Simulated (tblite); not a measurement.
**Run report: C₇H₁₄S₂Si, geometry relaxation (part 1 of 2)**

System: C₇H₁₄S₂Si.
Method: GFN2-xTB geometry optimisation, gas phase (tblite 0.8.0).

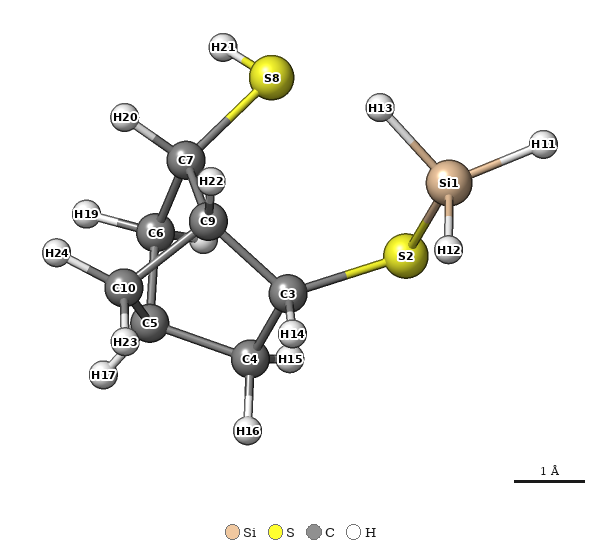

Fig. 1: The starting structure (ball-and-stick view, seen at a tilt; atoms are numbered from 1 in the order of the input). Bond lengths as drawn: C–C 1.53 to 1.56 Å, C–H 1.09 to 1.11 Å, C–S 1.80 to 1.82 Å, H–S 1.35 Å, H–Si 1.48 to 1.50 Å and S–Si 2.15 Å.

### Key numbers

| quantity | value |
| --- | --- |
| outcome | converged |
| total energy | −827.1027 eV |
| hardware | 1 CPU thread, shared host |
| wall time | 2 s |
| peak memory | 1 GiB |

### Input file
```
{"job": {"xc": "GFN2-xTB", "basis": "xTB", "kind": "relax"}, "charge": 0, "multiplicity": 1}
Si     3.318100     1.034500    -1.027800
S      1.589100     0.018000    -1.815100
C      0.802400    -0.707100    -0.345400
C     -0.367600    -1.637900    -0.749800
C     -1.474700    -1.262000     0.264700
C     -2.090900     0.081700    -0.193900
C     -1.030000     1.106300     0.266800
S     -0.707500     2.436900    -0.908200
C      0.150600     0.205100     0.730800
C     -0.668400    -0.862100     1.496400
H      4.016900     1.731100    -2.129800
H      4.197400     0.026200    -0.399100
H      2.868400     1.999600     0.026000
H      1.563000    -1.320300     0.140600
H     -0.709700    -1.533400    -1.775500
H     -0.067300    -2.687500    -0.577000
H     -2.213200    -2.044300     0.413100
H     -2.285800     0.092400    -1.268300
H     -3.033300     0.266200     0.337000
H     -1.422000     1.617500     1.163700
H     -1.987400     2.851800    -1.024500
H      0.869300     0.732000     1.362000
H     -0.041700    -1.667200     1.901400
H     -1.287200    -0.457800     2.298500
```

The first line tells a small driver script what to run in tblite; the rest is the geometry in Å.

Command:
```bash
OMP_NUM_THREADS=1 python <driver script> task.json out
```

### Output
```
step      E/eV     max force
  0    -826.87042    0.954
  1    -826.92743    0.473
  2    -826.96328    0.306
  3    -826.97693    0.324
  4    -826.99603    0.305
  5    -827.00962    0.306
  6    -827.02310    0.328
  7    -827.03322    0.265
  8    -827.04096    0.192
  9    -827.04606    0.179
 10    -827.05021    0.203
 11    -827.05465    0.184
 12    -827.05996    0.176
 13    -827.06531    0.210
 14    -827.06948    0.159
 15    -827.07250    0.123
 16    -827.07512    0.123
 17    -827.07743    0.092
 18    -827.07912    0.080
 19    -827.08019    0.058
 20    -827.08107    0.061
 21    -827.08208    0.061
 22    -827.08310    0.073
 23    -827.08391    0.057
 24    -827.08455    0.062
 25    -827.08527    0.074
 26    -827.08619    0.070
 27    -827.08710    0.066
 28    -827.08773    0.045
 29    -827.08816    0.044
 30    -827.08859    0.045
 31    -827.08913    0.055
 32    -827.08975    0.055
 33    -827.09034    0.055
 34    -827.09082    0.049
 35    -827.09122    0.042
 36    -827.09159    0.041
 37    -827.09202    0.048
 38    -827.09259    0.064
 39    -827.09325    0.062
 40    -827.09382    0.055
 41    -827.09416    0.036
 42    -827.09416    0.036
 43    -827.09428    0.028
 44    -827.09453    0.018
 45    -827.09459    0.017
 46    -827.09477    0.020
 47    -827.09488    0.023
 48    -827.09501    0.022
 49    -827.09511    0.019
 50    -827.09522    0.020
 51    -827.09531    0.024
 52    -827.09541    0.028
 53    -827.09551    0.024
 54    -827.09562    0.023
 55    -827.09572    0.024
 56    -827.09582    0.018
 57    -827.09590    0.019
 58    -827.09598    0.020
 59    -827.09610    0.029
 60    -827.09623    0.030
 61    -827.09636    0.024
 62    -827.09648    0.022
 63    -827.09661    0.027
 64    -827.09682    0.047
 65    -827.09715    0.060
 66    -827.09758    0.054
 67    -827.09801    0.049
 68    -827.09839    0.044
 69    -827.09878    0.043
 70    -827.09922    0.054
 71    -827.09966    0.048
 72    -827.10001    0.048
 73    -827.10030    0.036
 74    -827.10063    0.041
 75    -827.10101    0.052
 76    -827.10134    0.037
 77    -827.10153    0.028
 78    -827.10163    0.032
 79    -827.10172    0.028
 80    -827.10182    0.022
 81    -827.10196    0.016
 82    -827.10200    0.016
 83    -827.10207    0.015
 84    -827.10211    0.011
 85    -827.10215    0.013
 86    -827.10217    0.016
 87    -827.10220    0.016
 88    -827.10222    0.011
 89    -827.10224    0.011
 90    -827.10227    0.010
 91    -827.10229    0.013
 92    -827.10230    0.012
 93    -827.10232    0.008
 94    -827.10233    0.008
 95    -827.10234    0.008
 96    -827.10235    0.011
 97    -827.10236    0.009
 98    -827.10236    0.006
 99    -827.10237    0.005
100    -827.10238    0.007
101    -827.10238    0.009
102    -827.10239    0.008
103    -827.10239    0.007
104    -827.10240    0.009
105    -827.10242    0.009
106    -827.10243    0.013
107    -827.10245    0.012
108    -827.10247    0.009
109    -827.10249    0.012
110    -827.10251    0.010
111    -827.10252    0.008
112    -827.10253    0.005
113    -827.10253    0.006
114    -827.10254    0.006
115    -827.10255    0.005
116    -827.10255    0.006
117    -827.10256    0.005
118    -827.10256    0.005
119    -827.10257    0.004
120    -827.10257    0.004
121    -827.10257    0.006
122    -827.10258    0.008
123    -827.10259    0.008
124    -827.10260    0.010
125    -827.10262    0.008
126    -827.10263    0.006
127    -827.10263    0.006
128    -827.10264    0.007
129    -827.10265    0.010
130    -827.10267    0.010
131    -827.10268    0.007
132    -827.10270    0.007
133    -827.10270    0.006
134    -827.10271    0.006
135    -827.10272    0.006
136    -827.10272    0.007
137    -827.10273    0.007
138    -827.10274    0.008
139    -827.10274    0.005
140    -827.10274    0.002
```

### Trajectory as extended XYZ (Å, eV, eV/Å), 12 frames, from step=0 to step=140
```
24
Properties=species:S:1:pos:R:3:forces:R:3 step=0 energy=-826.87042
Si    3.3181    1.0345   -1.0278    0.1180   0.4070   0.3710
S     1.5891    0.0180   -1.8151    0.1720   0.3990  -0.1350
C     0.8024   -0.7071   -0.3454   -0.6920   0.0990   0.2080
C    -0.3676   -1.6379   -0.7498   -0.1510  -0.5160   0.7880
C    -1.4747   -1.2620    0.2647    0.0090   0.1310  -0.5250
C    -2.0909    0.0817   -0.1939    0.0100  -0.3440   0.4130
C    -1.0300    1.1063    0.2668   -0.1390  -0.6250   0.4870
S    -0.7075    2.4369   -0.9082    0.1450   0.3130  -0.5070
C     0.1506    0.2051    0.7308   -0.1770   0.0220   0.2140
C    -0.6684   -0.8621    1.4964    0.2490   0.0430  -0.1910
H     4.0169    1.7311   -2.1298   -0.4030  -0.3380   0.2990
H     4.1974    0.0262   -0.3991   -0.2240   0.1560  -0.1290
H     2.8684    1.9996    0.0260    0.1640  -0.4190  -0.4780
H     1.5630   -1.3203    0.1406    0.1400   0.2010   0.0800
H    -0.7097   -1.5334   -1.7755    0.1840   0.1330  -0.0150
H    -0.0673   -2.6875   -0.5770   -0.1270   0.3540  -0.2710
H    -2.2132   -2.0443    0.4131   -0.0560  -0.0750  -0.0460
H    -2.2858    0.0924   -1.2683    0.1400   0.0640   0.1230
H    -3.0333    0.2662    0.3370    0.0830  -0.0230  -0.1980
H    -1.4220    1.6175    1.1637    0.2870  -0.1040  -0.1340
H    -1.9874    2.8518   -1.0245    0.3090  -0.1930   0.1350
H     0.8693    0.7320    1.3620    0.0530   0.0910  -0.2550
H    -0.0417   -1.6672    1.9014   -0.1870   0.1790  -0.1640
H    -1.2872   -0.4578    2.2985    0.0920   0.0450  -0.0700
24
Properties=species:S:1:pos:R:3:forces:R:3 step=12 energy=-827.05996
Si    3.2793    1.0390   -0.9790   -0.0880  -0.0440  -0.0410
S     1.5114    0.1346   -1.7957    0.0660  -0.0010   0.1430
C     0.7729   -0.6897   -0.3292    0.0450   0.1330  -0.0530
C    -0.3702   -1.6414   -0.7303    0.0910   0.0090   0.0310
C    -1.4776   -1.2731    0.2607   -0.0210  -0.0440   0.0240
C    -2.0908    0.0589   -0.1772    0.0480   0.0680   0.0380
C    -1.0296    1.0736    0.2816    0.0900   0.0830  -0.0780
S    -0.6399    2.3365   -0.9891    0.0140  -0.0350   0.0030
C     0.1361    0.1971    0.7505    0.0300   0.0650  -0.0450
C    -0.6696   -0.8703    1.4984    0.0280   0.0090   0.0200
H     3.8960    1.6533   -2.1373   -0.0100   0.0090  -0.0240
H     4.1361    0.0078   -0.3883   -0.1280   0.0090  -0.0100
H     2.8749    2.0034    0.0357    0.0240   0.0100   0.0270
H     1.5984   -1.2325    0.1451   -0.0730  -0.0080  -0.1070
H    -0.6694   -1.4816   -1.7657    0.0050   0.0020   0.0300
H    -0.0646   -2.6808   -0.6189    0.0060  -0.0300  -0.0190
H    -2.2114   -2.0571    0.4065   -0.1000  -0.1440   0.0130
H    -2.2361    0.0992   -1.2570   -0.0020  -0.0160   0.0280
H    -3.0495    0.2480    0.3072   -0.0070  -0.0130   0.0090
H    -1.3696    1.6487    1.1517   -0.0140  -0.0480  -0.1090
H    -1.8841    2.8156   -0.9832    0.0250   0.0780  -0.0230
H     0.8785    0.7647    1.3100   -0.0060  -0.0380   0.0960
H    -0.0555   -1.6768    1.8902    0.0300  -0.0480   0.0110
H    -1.2775   -0.4573    2.2995   -0.0550  -0.0060   0.0360
24
Properties=species:S:1:pos:R:3:forces:R:3 step=25 energy=-827.08527
Si    3.2380    1.0600   -0.9774    0.0170  -0.0050   0.0020
S     1.4695    0.1763   -1.7846   -0.0010  -0.0020  -0.0540
C     0.7749   -0.6760   -0.3261   -0.0180  -0.0240   0.0010
C    -0.3568   -1.6418   -0.7249   -0.0380   0.0040   0.0050
C    -1.4725   -1.2906    0.2664    0.0070   0.0010   0.0360
C    -2.0819    0.0467   -0.1721   -0.0100  -0.0360  -0.0010
C    -1.0162    1.0700    0.2606   -0.0080  -0.0090  -0.0230
S    -0.6038    2.2922   -1.0424    0.0200   0.0060  -0.0370
C     0.1343    0.1936    0.7620    0.0130  -0.0070   0.0400
C    -0.6706   -0.8800    1.5056   -0.0140  -0.0210   0.0030
H     3.8601    1.6476   -2.1468    0.0190   0.0020   0.0100
H     4.0132   -0.0241   -0.3783    0.0030  -0.0010   0.0040
H     2.8981    2.0342    0.0519   -0.0170   0.0290   0.0010
H     1.6120   -1.2206    0.1189   -0.0120  -0.0010  -0.0030
H    -0.6661   -1.4731   -1.7559    0.0240  -0.0310   0.0030
H    -0.0377   -2.6794   -0.6281   -0.0080   0.0040   0.0060
H    -2.2053   -2.0847    0.4072    0.0290   0.0330  -0.0200
H    -2.2397    0.0703   -1.2502   -0.0380   0.0310   0.0180
H    -3.0323    0.2432    0.3257   -0.0140  -0.0210  -0.0170
H    -1.3645    1.6771    1.1003   -0.0180  -0.0230   0.0060
H    -1.7957    2.8928   -0.9818    0.0180   0.0200   0.0380
H     0.8647    0.7430    1.3525    0.0460   0.0580   0.0050
H    -0.0459   -1.6815    1.8964   -0.0130   0.0030   0.0060
H    -1.2877   -0.4754    2.3075    0.0130  -0.0130  -0.0290
24
Properties=species:S:1:pos:R:3:forces:R:3 step=38 energy=-827.09259
Si    3.2243    1.0708   -0.9757   -0.0150   0.0040   0.0040
S     1.4628    0.1776   -1.7980   -0.0060  -0.0030  -0.0040
C     0.7740   -0.6785   -0.3346   -0.0060   0.0160  -0.0150
C    -0.3539   -1.6527   -0.7232    0.0100  -0.0090   0.0080
C    -1.4705   -1.2997    0.2646   -0.0090   0.0270  -0.0270
C    -2.0938    0.0311   -0.1700    0.0200   0.0500   0.0010
C    -1.0244    1.0615    0.2417    0.0560  -0.0220   0.0230
S    -0.5942    2.2625   -1.0783   -0.0220  -0.0200   0.0310
C     0.1312    0.1933    0.7525    0.0230  -0.0190  -0.0010
C    -0.6697   -0.8809    1.5004    0.0100   0.0030   0.0120
H     3.8902    1.6428   -2.1288   -0.0070  -0.0140  -0.0090
H     3.9679   -0.0213   -0.3531    0.0190   0.0090   0.0270
H     2.8724    2.0702    0.0273   -0.0080  -0.0070  -0.0080
H     1.6174   -1.2195    0.1038   -0.0280   0.0240   0.0190
H    -0.6575   -1.5076   -1.7589   -0.0070  -0.0070   0.0070
H    -0.0289   -2.6857   -0.6011   -0.0050  -0.0130  -0.0300
H    -2.1981   -2.0970    0.4051    0.0030  -0.0030   0.0090
H    -2.2787    0.0646   -1.2428   -0.0130  -0.0310  -0.0030
H    -3.0335    0.2209    0.3507   -0.0070  -0.0080  -0.0240
H    -1.3718    1.6788    1.0751    0.0150  -0.0140  -0.0380
H    -1.7028    2.9853   -0.8990   -0.0160   0.0390   0.0040
H     0.8620    0.7577    1.3322   -0.0120  -0.0090  -0.0020
H    -0.0479   -1.6799    1.8984    0.0290  -0.0080  -0.0010
H    -1.2880   -0.4745    2.2980   -0.0230   0.0170   0.0180
24
Properties=species:S:1:pos:R:3:forces:R:3 step=50 energy=-827.09522
Si    3.2173    1.0697   -0.9731   -0.0020   0.0010  -0.0040
S     1.4625    0.1690   -1.8016    0.0050  -0.0020   0.0070
C     0.7724   -0.6827   -0.3373    0.0070   0.0020  -0.0030
C    -0.3553   -1.6574   -0.7239    0.0060   0.0030  -0.0040
C    -1.4694   -1.3009    0.2655    0.0100  -0.0080   0.0100
C    -2.0907    0.0294   -0.1743   -0.0050  -0.0160   0.0060
C    -1.0215    1.0593    0.2376   -0.0140  -0.0030  -0.0050
S    -0.6005    2.2663   -1.0797    0.0090  -0.0050   0.0110
C     0.1333    0.1920    0.7483   -0.0040   0.0040  -0.0070
C    -0.6668   -0.8798    1.5006    0.0090   0.0020   0.0040
H     3.8871    1.6259   -2.1316    0.0020  -0.0070  -0.0060
H     3.9679   -0.0048   -0.3261   -0.0090   0.0100   0.0070
H     2.8535    2.0799    0.0139   -0.0090   0.0050  -0.0030
H     1.6141   -1.2195    0.1075   -0.0010  -0.0120  -0.0010
H    -0.6619   -1.5085   -1.7580   -0.0090  -0.0020  -0.0060
H    -0.0319   -2.6921   -0.6108   -0.0020   0.0020   0.0030
H    -2.1968   -2.0974    0.4115   -0.0020   0.0020  -0.0020
H    -2.2771    0.0531   -1.2475    0.0120   0.0030   0.0040
H    -3.0329    0.2175    0.3423   -0.0060   0.0140  -0.0070
H    -1.3703    1.6739    1.0706    0.0040   0.0060  -0.0010
H    -1.6848    3.0201   -0.8701    0.0040  -0.0040   0.0100
H     0.8663    0.7572    1.3239   -0.0080  -0.0050   0.0070
H    -0.0405   -1.6758    1.8993    0.0030  -0.0090  -0.0110
H    -1.2858   -0.4747    2.2996    0.0000   0.0180  -0.0090
```

Hardware used: one thread of AMD EPYC 7B13. The machine was shared with other jobs.
